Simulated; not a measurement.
# C$_{2}$H$_{6}$GaO: molecular dynamics

The run: molecular dynamics of C$_{2}$H$_{6}$GaO, multiplicity 2, SMILES C[CH2][Ga][OH]. Method and program: UKS r2SCAN, rpa/6-31G*.

The geometry comes from this level: PBE0-D4/def2-TZVP.

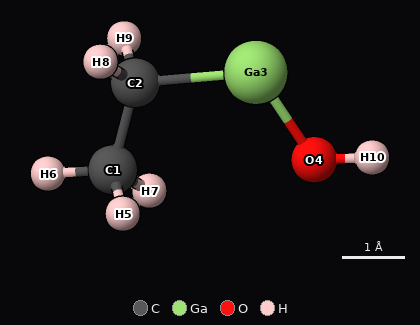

Fig. 1: The starting structure (ball-and-stick view, seen at a tilt; atoms are numbered from 1 in the order of the input). Sticks mark near contacts. Bond lengths as drawn: C–C 1.52 Å, C–Ga 2.02 Å, C–H 1.09 to 1.10 Å, Ga–O 1.81 Å and H–O 0.96 Å.

**Outcome**

| quantity | value |
| --- | --- |
| outcome | refused by the program |
| hardware | 4 threads of Arm Neoverse V2, 23 GiB of memory available, shared host |

**Diagnosis**

The program refused the input: “forces are implemented only for Hartree–Fock and Kohn–Sham states of molecules, for MP2, coupled cluster and FCI on these and for active spaces without a correction or with SC-NEVPT2: ask for no forces”

**Input file**
```yaml
crystal:
  periodic: [false, false, false]
  atoms:
    - {symbol: C, position_ang: [-1.116564, 0.416785, -0.000964]}
    - {symbol: C, position_ang: [-0.254800, -0.484350, 0.869401]}
    - {symbol: Ga, position_ang: [1.540286, -0.854925, 0.021959]}
    - {symbol: O, position_ang: [1.889400, 0.279830, -1.343376]}
    - {symbol: H, position_ang: [-1.354911, -0.051139, -0.958594]}
    - {symbol: H, position_ang: [-2.065260, 0.649340, 0.495099]}
    - {symbol: H, position_ang: [-0.617294, 1.361170, -0.225146]}
    - {symbol: H, position_ang: [-0.729286, -1.446671, 1.075488]}
    - {symbol: H, position_ang: [-0.029975, -0.027462, 1.838534]}
    - {symbol: H, position_ang: [2.738404, 0.157434, -1.772421]}
basis:
  gaussian: {orbitals: "6-31G*"}
magnetization: {spin_polarized: true, initial_magnetization: 1}
hamiltonian: {xc: {name: r2SCAN}}
correlation: {method: rpa}
md: {timestep: 1 fs, n_steps: 50, ensemble: nve, temperature: 1500, initial_velocities: maxwell_boltzmann, seed: 673}
```

Run as:
```bash
dft run in.yaml --threads 4 --pin off --events-out ev --progress --plain --max-ram 10444MiB
```

**Log**
```
Error: forces are implemented only for Hartree–Fock and Kohn–Sham states of molecules, for MP2, coupled cluster and FCI on these and for active spaces without a correction or with SC-NEVPT2: ask for no forces
```

Timing: the run behind this (10 atoms in its input) lasted 0.05 s of wall time on 4 threads of Arm Neoverse V2. The machine was shared with other jobs. The program was a development build.
